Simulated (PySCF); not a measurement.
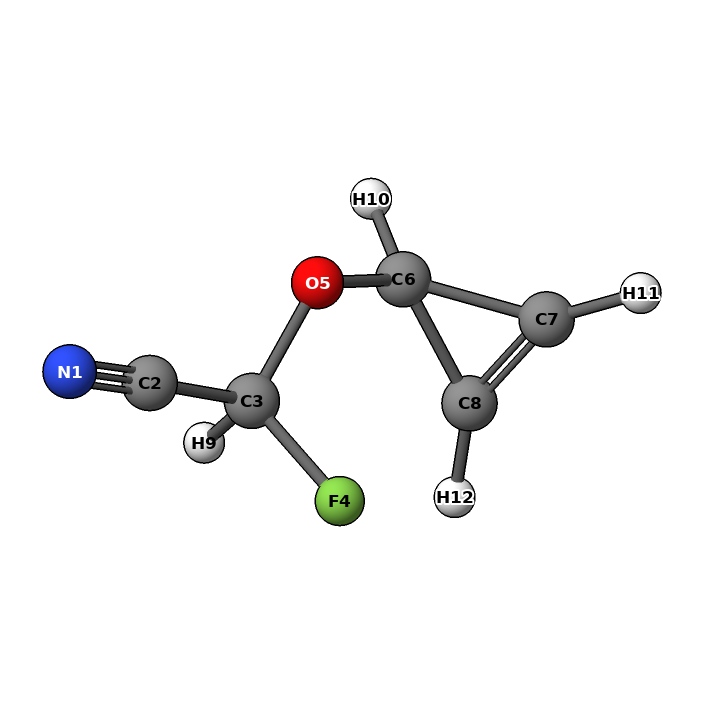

The questions are on isotropic NMR shieldings of the H atoms. Geometry: an image of a reaction path computed with GFN2-xTB, not a minimum. Method: GIAO PBE0/pcSseg-1 NMR shielding, non-relativistic, gas phase (PySCF 2.14.0).

List the isotropic NMR shieldings of the H atoms.

| atom | σ (ppm) |
| --- | --- |
| H9 | 25.64 |
| H10 | 27.14 |
| H11 | 23.54 |
| H12 | 24.10 |

Run time: the PBE0/pcSseg-1 NMR shielding run behind this (12 atoms in its input) took 15 s on one thread of Arm Neoverse V1, with a peak memory of 0.8 GiB. The host was shared, so the time is rough.
